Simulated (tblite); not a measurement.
## Frequency calculation of C6H12BN

The run: frequency calculation of C6H12BN, SMILES C=C([BH2-][N+]#CC)CC. Method and program: GFN2-xTB harmonic vibrations, gas phase (tblite 0.8.0).

It belongs to a series of runs on one base structure; here: H on C replaced by CH3.

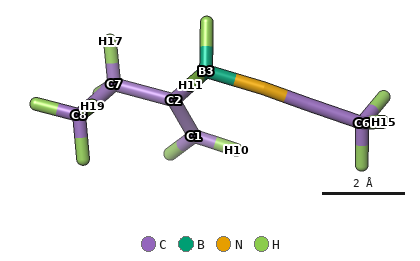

Fig. 1: The structure as given in the input (stick view, seen at a tilt; atoms are numbered from 1 in the order of the input). Bond lengths as drawn: B–C 1.62 Å, B–H 1.19 Å, B–N 1.46 Å, C–C 1.32 to 1.53 Å, C–H 1.08 to 1.09 Å and C–N 1.15 Å.

Input file:
```
{"job": {"kind": "ir", "xc": "GFN2-xTB", "basis": "xTB"}, "charge": 0, "multiplicity": 1}
C     -0.311302    -1.516569    -0.142621
C     -0.761231    -0.320435    -0.491798
B      0.126359     1.027661    -0.631911
N      1.528711     0.684900    -0.393565
C      2.594689     0.299900    -0.199330
C      3.934040    -0.147533     0.037870
C     -2.231327    -0.146650    -0.782119
C     -2.961988     0.463595     0.414105
H     -0.958009    -2.381196    -0.074642
H      0.725235    -1.705348     0.096926
H     -0.149945     1.845085     0.192166
H      0.089613     1.467180    -1.741840
H      3.927790    -0.950106     0.775997
H      4.369747    -0.519807    -0.889833
H      4.540527     0.677157     0.413432
H     -2.684296    -1.115437    -1.015575
H     -2.359000     0.507139    -1.647603
H     -2.842616    -0.170824     1.290102
H     -2.557421     1.445553     0.643594
H     -4.024725     0.566414     0.201598
```

The first line tells a small driver script what to run in tblite; the rest is the geometry in Å.

Machine: 1 CPU thread, shared host.

Command:
```bash
OMP_NUM_THREADS=1 python <driver script> task.json out
```

Log:
```
mode    cm-1     km/mol
  1      -6.7      5.78
  2      16.0      0.21
  3      54.7      4.01
  4      67.1      2.01
  5     154.1      0.10
  6     201.4      0.38
  7     213.7      0.32
  8     258.4      0.25
  9     304.5      3.13
 10     330.0      0.33
 11     373.8      3.75
 12     437.6      1.32
 13     477.1      1.18
 14     703.7      0.59
 15     734.0      3.62
 16     757.7      2.32
 17     793.4      2.64
 18     831.9      5.91
 19     883.5     20.08
 20     920.9      8.32
 21     949.9      3.50
 22     998.7     26.01
 23    1007.2      7.67
 24    1022.4     20.86
 25    1047.4     18.51
 26    1075.5    130.82
 27    1081.8     52.64
 28    1087.5      1.16
 29    1152.4     18.05
 30    1207.2      3.93
 31    1255.3      6.12
 32    1319.8      1.37
 33    1370.8     25.59
 34    1402.8      0.70
 35    1417.5     13.74
 36    1418.1     13.88
 37    1443.2      6.67
 38    1489.9      0.63
 39    1501.1      1.64
 40    1508.6      1.64
 41    1696.0     13.81
 42    2379.1     63.66
 43    2404.6    164.50
 44    2423.1    207.37
 45    2937.0     66.39
 46    2970.8     44.58
 47    3001.5      3.15
 48    3001.8      2.01
 49    3008.2      3.77
 50    3016.3     76.76
 51    3027.7     41.53
 52    3041.7     92.13
 53    3048.1     40.88
 54    3059.2     84.04
```

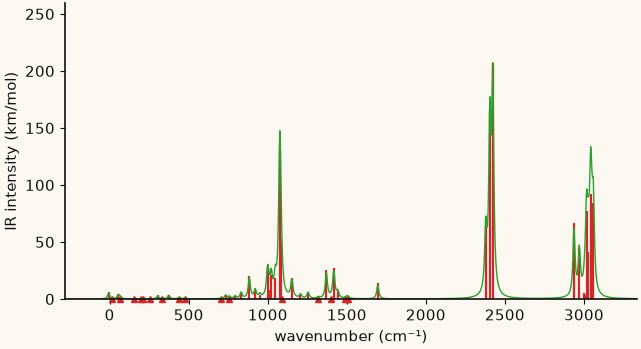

Fig. 2: Harmonic infrared spectrum, unscaled: sticks (degenerate modes added up, dark ones marked on the axis) with a Lorentzian envelope of 16 cm⁻¹ full width, scaled to the tallest stick. 54 modes from 7i to 3059 cm⁻¹, none imaginary beyond the noise of the force constants (under 8i cm⁻¹). The strongest line is at 2423 cm⁻¹ (207 km/mol).

Summary:

- outcome: converged
- total energy: −627.5231 eV
- zero-point energy: 103.3370 kcal/mol
- wall time: 1.1 s
- peak memory: 0.18 GiB

Hardware: one thread of Arm Neoverse N1. The machine was shared with other jobs.
